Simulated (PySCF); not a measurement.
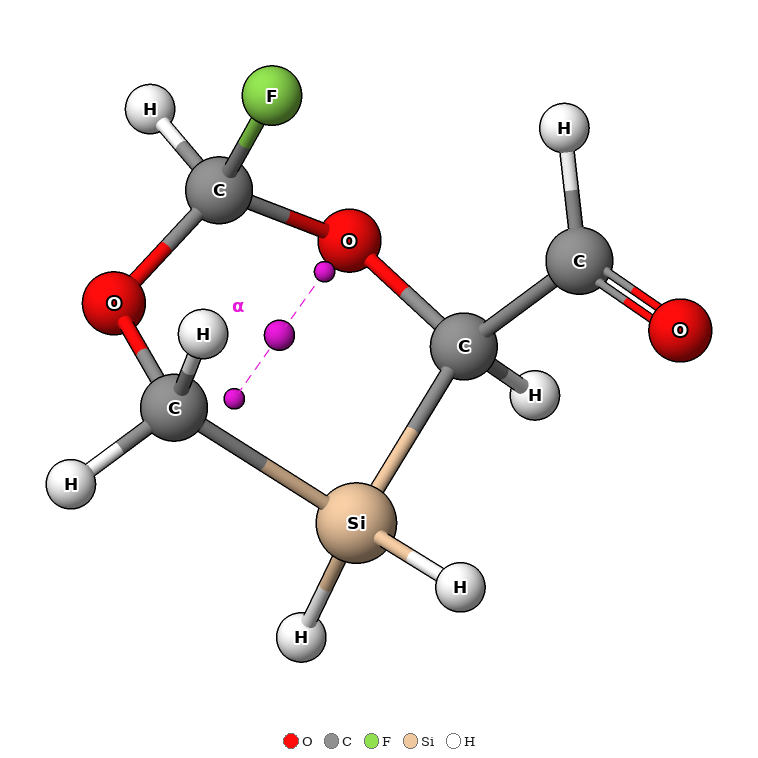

The small points mark where nucleus-independent chemical shifts (NICS) were computed: at the centre of each lettered ring and 1 Å above and below it. Computed geometry: GFN2-xTB optimisation. No frequency run is at hand to confirm it as a minimum. Properties computed with GIAO PBE0/pcSseg-1 NMR shielding, non-relativistic, gas phase (PySCF 2.14.0).

Give NICS(0), NICS(1) and the out-of-plane component NICS(1)zz for each ring (means of the two sides).

```csv
ring,members,NICS(0),NICS(1),NICS(1)zz
α,C3O2Si,−1.4,−1.2,3.8
```

Values in ppm.

What do the values say about the ring currents?

Ring α: weak, as in a non-aromatic ring. NICS is one index among several.

The geometry is semi-empirical. Around Si such bond lengths and angles can be off by a tenth of an ångström or more and by several degrees, and values that hang on the shape move with them.

The PBE0/pcSseg-1 NMR shielding run behind this (16 atoms in its input) needed 34 s of wall time on one thread of Arm Neoverse V2, with a peak memory of 0.86 GiB. The host was shared, so the time is rough.
